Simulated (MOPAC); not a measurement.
# SiH3S: geometry relaxation

System: SiH3S, multiplicity 2, SMILES [SiH3][S].
Method: MNDO, unrestricted (MOPAC 23.2.5).

The atoms were displaced at random from an optimised geometry.

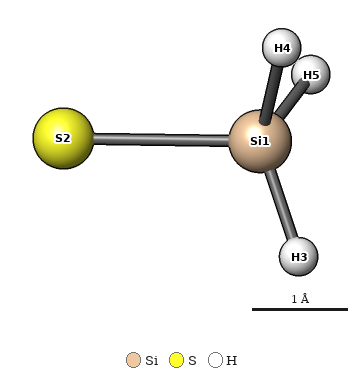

**Figure 1.** The starting structure (ball-and-stick view, seen at a tilt; atoms are numbered from 1 in the order of the input). Bond lengths as drawn: H–Si 1.29 to 1.54 Å and S–Si 2.07 Å.

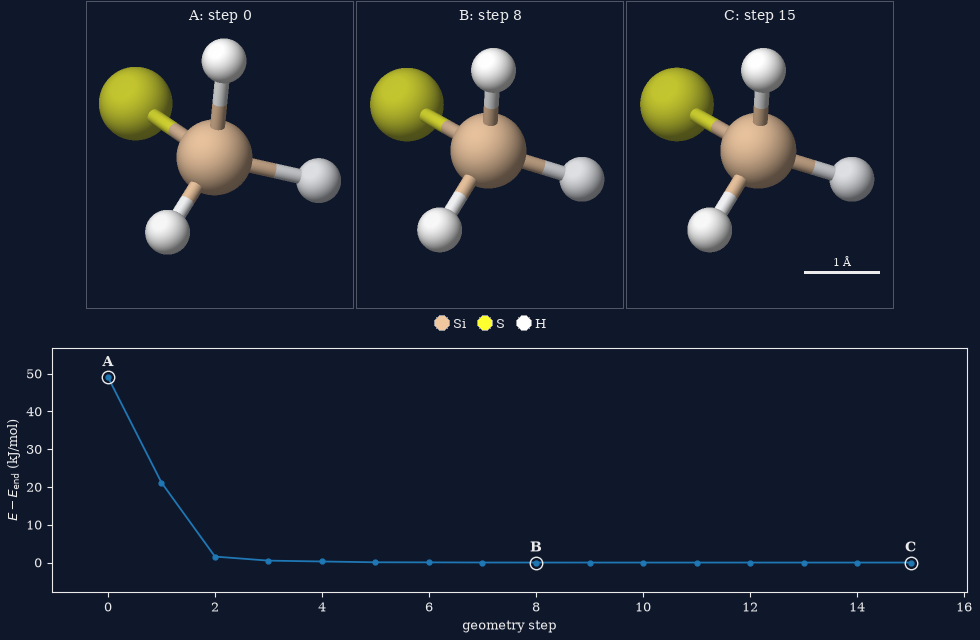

**Figure 2.** Frames of the relaxation (ball-and-stick view, seen at a tilt) above the curves, on which the letters mark them (steps are counted from 0).

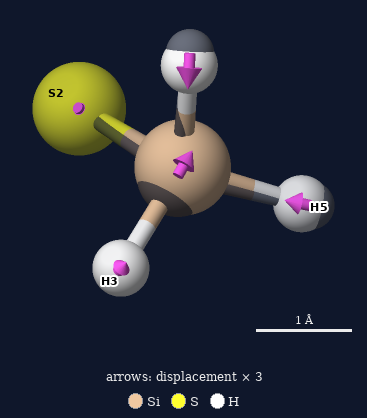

**Figure 3.** Start (faint) and end (solid) with the displacements as pink arrows, magnified 3 times (ball-and-stick view, seen at a tilt). The two geometries are laid on each other by the best rigid fit. The energy falls by 49.1 kJ/mol in 15 geometry steps. H4 moves most after the best rigid fit: 0.13 Å. By element the largest moves are H 0.13 Å, Si 0.11 Å, S 0.03 Å. Among the contacts that change: Si1–H4 1.543 → 1.373 Å, Si1–H5 1.501 → 1.373 Å, Si1–H3 1.287 → 1.373 Å, Si1–S2 2.073 → 2.056 Å. Among the angles that change: H3–Si1–H4 118.6° → 111.5°, S2–Si1–H4 100.3° → 106.5°, H4–Si1–H5 105.1° → 111.0°. (Atoms are counted from 1 in the order of the input.)

These pictures come from the run below.

Input file (job.mop)
```
mndo ef gnorm=0.01 cycles=300 gradients uhf aux(precision=6) threads=1
H3SSi

Si    0.000000  0    0.000000  0    0.000000  0   0   0   0
S     2.073239  1    0.000000  0    0.000000  0   1   0   0
H     1.286814  1  109.469030  1    0.000000  0   1   2   0
H     1.543271  1  118.628270  1  114.080900  1   1   3   2
H     1.500806  1  114.327440  1  124.938100  1   1   3   4
```

Command:
```bash
mopac job.mop
```

The program's output
```
MOPAC v23.2.5
MNDO CALCULATION RESULTS

 *  MNDO       - The MNDO Hamiltonian to be used
 *  UHF        - UNRESTRICTED HARTREE-FOCK CALCULATION
 *  EF         - USE EF ROUTINE FOR MINIMUM SEARCH
 *  THREADS=1  - MULTI-THREADING NOT USED
 *  CYCLES=    - DO A MAXIMUM OF 300 STEPS
 *  GNORM      - EXIT WHEN GRADIENT NORM DROPS BELOW 0.010
 *  AUX        - OUTPUT AUXILIARY INFORMATION
 *  GRADIENTS  - ALL GRADIENTS TO BE PRINTED
mndo ef gnorm=0.01 cycles=300 gradients uhf aux(precision=6) threads=1
 H3SSi

  ATOM    CHEMICAL      BOND LENGTH      BOND ANGLE     TWIST ANGLE
 NUMBER    SYMBOL       (ANGSTROMS)      (DEGREES)       (DEGREES)
   (I)                     NA:I           NB:NA:I       NC:NB:NA:I       NA    NB    NC
     1      Si          0.00000000       0.0000000       0.0000000        0     0     0
     2       S          2.07323900  *    0.0000000       0.0000000        1     0     0
     3       H          1.28681400  *  109.4690300  *    0.0000000        1     2     0
     4       H          1.54327100  *  118.6282700  *  114.0809000  *     1     3     2
     5       H          1.50080600  *  114.3274400  *  124.9381000  *     1     3     4

          CARTESIAN COORDINATES

    NO.       ATOM           X           Y           Z

     1        Si          0.0000      0.0000      0.0000
     2         S          2.0732      0.0000      0.0000
     3         H         -0.4289      1.2132      0.0000
     4         H         -0.2747     -0.8814      1.2367
     5         H         -0.4576     -0.8175     -1.1724

           Empirical Formula: H3 Si S  =     5 atoms

      MOLECULAR POINT GROUP   :   C1

          UHF CALCULATION, NO. OF ALPHA ELECTRONS =    7
                           NO. OF BETA  ELECTRONS =    6

          Geometry optimization using EF

          DIAGONAL MATRIX USED AS START HESSIAN

 CYCLE:     1 TIME:   0.039 TIME LEFT:  2.00D  GRAD.:    88.325 HEAT:  46.35242
 CYCLE:     2 TIME:   0.000 TIME LEFT:  2.00D  GRAD.:    58.389 HEAT:  39.68648
 CYCLE:     3 TIME:   0.000 TIME LEFT:  2.00D  GRAD.:    16.549 HEAT:  35.00329
 CYCLE:     4 TIME:   0.000 TIME LEFT:  2.00D  GRAD.:     5.468 HEAT:  34.74694
 CYCLE:     5 TIME:   0.000 TIME LEFT:  2.00D  GRAD.:     3.569 HEAT:  34.69253
 CYCLE:     6 TIME:   0.000 TIME LEFT:  2.00D  GRAD.:     1.709 HEAT:  34.64206
 CYCLE:     7 TIME:   0.000 TIME LEFT:  2.00D  GRAD.:     1.430 HEAT:  34.63741
 CYCLE:     8 TIME:   0.000 TIME LEFT:  2.00D  GRAD.:     1.394 HEAT:  34.62795
 CYCLE:     9 TIME:   0.000 TIME LEFT:  2.00D  GRAD.:     0.657 HEAT:  34.62582
 CYCLE:    10 TIME:   0.008 TIME LEFT:  2.00D  GRAD.:     0.166 HEAT:  34.62518
 CYCLE:    11 TIME:   0.000 TIME LEFT:  2.00D  GRAD.:     0.060 HEAT:  34.62504
 CYCLE:    12 TIME:   0.000 TIME LEFT:  2.00D  GRAD.:     0.036 HEAT:  34.62502
 CYCLE:    13 TIME:   0.000 TIME LEFT:  2.00D  GRAD.:     0.026 HEAT:  34.62502
 CYCLE:    14 TIME:   0.000 TIME LEFT:  2.00D  GRAD.:     0.022 HEAT:  34.62502
 CYCLE:    15 TIME:   0.000 TIME LEFT:  2.00D  GRAD.:     0.018 HEAT:  34.62502
 CYCLE:    16 TIME:   0.000 TIME LEFT:  2.00D  GRAD.:     0.009 HEAT:  34.62502

     GRADIENT =  0.00909 IS LESS THAN CUTOFF =  0.01000

 -------------------------------------------------------------------------------
 mndo ef gnorm=0.01 cycles=300 gradients uhf aux(precision=6) threads=1
 H3SSi

     GEOMETRY OPTIMISED USING EIGENVECTOR FOLLOWING (EF).
     SCF FIELD WAS ACHIEVED

                              MNDO CALCULATION

          FINAL HEAT OF FORMATION =         34.62502 KCAL/MOL =     144.87108 KJ/MOL

          COSMO AREA              =        100.66 SQUARE ANGSTROMS
          COSMO VOLUME            =         88.26 CUBIC ANGSTROMS

          GRADIENT NORM           =          0.00909          =       0.00406 PER ATOM
          IONIZATION POTENTIAL    =          9.551004 EV
          ALPHA SOMO LUMO (EV)    =        -10.102  0.722
          BETA  SOMO LUMO (EV)    =         -9.551 -1.427
          NO. OF ALPHA ELECTRONS  =          7
          NO. OF BETA  ELECTRONS  =          6
          MOLECULAR WEIGHT        =         63.1692         POINT GROUP:  C1

          MOLECULAR DIMENSIONS (Angstroms)

            Atom       Atom       Distance
            H     5    S     2     2.82286
            H     3    H     4     2.26936
            H     3    S     2     1.71415

          SCF CALCULATIONS        =         17

          WALL-CLOCK TIME         =      0.047 SECONDS
          COMPUTATION TIME        =      0.052 SECONDS

       FINAL  POINT  AND  DERIVATIVES

   PARAMETER     ATOM    TYPE            VALUE        GRADIENT
      1          2  S    BOND            2.056015      0.007151  KCAL/ANGSTROM
      2          3  H    BOND            1.372948      0.001216  KCAL/ANGSTROM
      3          3  H    ANGLE         108.420749      0.000839  KCAL/RADIAN
      4          4  H    BOND            1.372730      0.000810  KCAL/ANGSTROM
      5          4  H    ANGLE         111.514492      0.001955  KCAL/RADIAN
      6          4  H    DIHEDRAL      116.996854     -0.002560  KCAL/RADIAN
      7          5  H    BOND            1.373097     -0.001117  KCAL/ANGSTROM
      8          5  H    ANGLE         110.049081     -0.002883  KCAL/RADIAN
      9          5  H    DIHEDRAL      123.639137      0.002950  KCAL/RADIAN

  ATOM    CHEMICAL      BOND LENGTH      BOND ANGLE     TWIST ANGLE
 NUMBER    SYMBOL       (ANGSTROMS)      (DEGREES)       (DEGREES)
   (I)                     NA:I           NB:NA:I       NC:NB:NA:I       NA    NB    NC
     1      Si          0.00000000       0.0000000       0.0000000        0     0     0
     2       S          2.05601480  *    0.0000000       0.0000000        1     0     0
     3       H          1.37294792  *  108.4207489  *    0.0000000        1     2     0
     4       H          1.37273018  *  111.5144924  *  116.9968541  *     1     3     2
     5       H          1.37309707  *  110.0490812  *  123.6391375  *     1     3     4

                             CARTESIAN COORDINATES

   1   Si        0.000000000     0.000000000     0.000000000
   2    S        2.056014797     0.000000000     0.000000000
   3    H       -0.433841436     1.302600319     0.000000000
   4    H       -0.390937687    -0.660823269     1.137922882
   5    H       -0.451347730    -0.646479070    -1.124164404

           Empirical Formula: H3 Si S  =     5 atoms

      MOLECULAR POINT GROUP   :   C1

          ALPHA EIGENVALUES
 -23.80384 -18.23614 -12.94795 -12.76430 -11.40645 -11.07362 -10.10172   0.72240
   1.87097   1.89548   2.54951

           BETA EIGENVALUES
 -23.04985 -16.83587 -12.73553 -12.73305 -10.87886  -9.55100  -1.42731   0.98763
   1.87540   1.94559   2.58549

              NET ATOMIC CHARGES AND DIPOLE CONTRIBUTIONS

  ATOM NO.   TYPE          CHARGE      No. of ELECS.   s-Pop       p-Pop
    1         Si           1.369742        2.6303     1.05167     1.57859
    2          S          -0.343030        6.3430     1.93877     4.40426
    3          H          -0.342849        1.3428     1.34285
    4          H          -0.338820        1.3388     1.33882
    5          H          -0.345043        1.3450     1.34504
 DIPOLE           X         Y         Z       TOTAL
 POINT-CHG.    -1.289     0.002     0.011     1.289
 HYBRID        -0.990    -0.002     0.009     0.990
 SUM           -2.279    -0.000     0.020     2.279

          ATOMIC ORBITAL ELECTRON POPULATIONS

     Atom    s        px        py        pz
    1 Si   1.05167   0.52463   0.52687   0.52709
    2  S   1.93877   1.41764   1.58569   1.40092
    3  H   1.34285
    4  H   1.33882
    5  H   1.34504

                    (SZ)    =    0.500000
                    (S**2)  =    0.753414

          ATOMIC ORBITAL SPIN POPULATIONS

    Atom   Total    s     px     py     pz
         Atomic
    1 Si -0.0599 -0.007 -0.040 -0.005 -0.007
    2  S  1.0378  0.009  0.041  0.401  0.587
    3  H  0.0052  0.005
    4  H  0.0174  0.017
    5  H -0.0005 -0.001

 *                    *
 * JOB ENDED NORMALLY *
 *                    *

 TOTAL JOB TIME:             0.05 SECONDS

 == MOPAC DONE ==
```

Trajectory as extended XYZ (Å, eV, eV/Å), 16 frames, from step=0 to step=15
```
5
Properties=species:S:1:pos:R:3 step=0 energy=2.01003
Si    0.0000    0.0000    0.0000
S     2.0732    0.0000    0.0000
H    -0.4289    1.2132    0.0000
H    -0.2747   -0.8814    1.2367
H    -0.4576   -0.8175   -1.1724
5
Properties=species:S:1:pos:R:3 step=1 energy=1.72097
Si    0.0000    0.0000    0.0000
S     2.0652    0.0000    0.0000
H    -0.4319    1.2564    0.0000
H    -0.3007   -0.8251    1.1966
H    -0.4450   -0.7645   -1.1524
5
Properties=species:S:1:pos:R:3 step=2 energy=1.51789
Si    0.0000    0.0000    0.0000
S     2.0517    0.0000    0.0000
H    -0.4216    1.3234    0.0000
H    -0.3529   -0.6934    1.1077
H    -0.4275   -0.6492   -1.1071
5
Properties=species:S:1:pos:R:3 step=3 energy=1.50677
Si    0.0000    0.0000    0.0000
S     2.0554    0.0000    0.0000
H    -0.4186    1.3113    0.0000
H    -0.3563   -0.7033    1.1272
H    -0.4382   -0.6597   -1.1201
5
Properties=species:S:1:pos:R:3 step=4 energy=1.50441
Si    0.0000    0.0000    0.0000
S     2.0565    0.0000    0.0000
H    -0.4150    1.3100    0.0000
H    -0.3660   -0.6918    1.1297
H    -0.4437   -0.6521   -1.1236
5
Properties=species:S:1:pos:R:3 step=5 energy=1.50222
Si    0.0000    0.0000    0.0000
S     2.0580    0.0000    0.0000
H    -0.4105    1.3083    0.0000
H    -0.3874   -0.6661    1.1341
H    -0.4540   -0.6362   -1.1294
5
Properties=species:S:1:pos:R:3 step=6 energy=1.50202
Si    0.0000    0.0000    0.0000
S     2.0576    0.0000    0.0000
H    -0.4130    1.3080    0.0000
H    -0.3893   -0.6639    1.1352
H    -0.4543   -0.6365   -1.1289
5
Properties=species:S:1:pos:R:3 step=7 energy=1.50161
Si    0.0000    0.0000    0.0000
S     2.0549    0.0000    0.0000
H    -0.4337    1.3051    0.0000
H    -0.3956   -0.6569    1.1405
H    -0.4531   -0.6447   -1.1238
5
Properties=species:S:1:pos:R:3 step=8 energy=1.50152
Si    0.0000    0.0000    0.0000
S     2.0556    0.0000    0.0000
H    -0.4301    1.3049    0.0000
H    -0.3927   -0.6595    1.1389
H    -0.4529   -0.6443   -1.1245
5
Properties=species:S:1:pos:R:3 step=9 energy=1.50149
Si    0.0000    0.0000    0.0000
S     2.0559    0.0000    0.0000
H    -0.4311    1.3036    0.0000
H    -0.3911   -0.6607    1.1381
H    -0.4521   -0.6459   -1.1242
5
Properties=species:S:1:pos:R:3 step=10 energy=1.50148
Si    0.0000    0.0000    0.0000
S     2.0560    0.0000    0.0000
H    -0.4329    1.3029    0.0000
H    -0.3910   -0.6606    1.1380
H    -0.4516   -0.6468   -1.1239
5
Properties=species:S:1:pos:R:3 step=11 energy=1.50148
Si    0.0000    0.0000    0.0000
S     2.0560    0.0000    0.0000
H    -0.4334    1.3027    0.0000
H    -0.3912   -0.6604    1.1381
H    -0.4514   -0.6469   -1.1239
5
Properties=species:S:1:pos:R:3 step=12 energy=1.50148
Si    0.0000    0.0000    0.0000
S     2.0560    0.0000    0.0000
H    -0.4337    1.3026    0.0000
H    -0.3912   -0.6604    1.1381
H    -0.4513   -0.6469   -1.1239
5
Properties=species:S:1:pos:R:3 step=13 energy=1.50148
Si    0.0000    0.0000    0.0000
S     2.0560    0.0000    0.0000
H    -0.4339    1.3026    0.0000
H    -0.3911   -0.6606    1.1380
H    -0.4512   -0.6468   -1.1240
5
Properties=species:S:1:pos:R:3 step=14 energy=1.50148
Si    0.0000    0.0000    0.0000
S     2.0560    0.0000    0.0000
H    -0.4339    1.3026    0.0000
H    -0.3910   -0.6607    1.1380
H    -0.4513   -0.6467   -1.1241
5
Properties=species:S:1:pos:R:3 step=15 energy=1.50148
Si    0.0000    0.0000    0.0000
S     2.0560    0.0000    0.0000
H    -0.4338    1.3026    0.0000
H    -0.3909   -0.6608    1.1379
H    -0.4513   -0.6465   -1.1242
```

Key numbers

```json
{"quantity": "outcome", "value": "converged"}
{"quantity": "heat of formation", "value": "34.63 kcal/mol"}
{"quantity": "basis functions", "value": "11"}
{"quantity": "⟨S²⟩", "value": "0.753"}
{"quantity": "dipole moment", "value": "2.28 D"}
{"quantity": "hardware", "value": "1 thread of Arm Neoverse V1, 24 GiB of memory available, shared host"}
{"quantity": "peak memory", "value": "0.12 GiB"}
```

MOPAC's energies along a path are heats of formation.
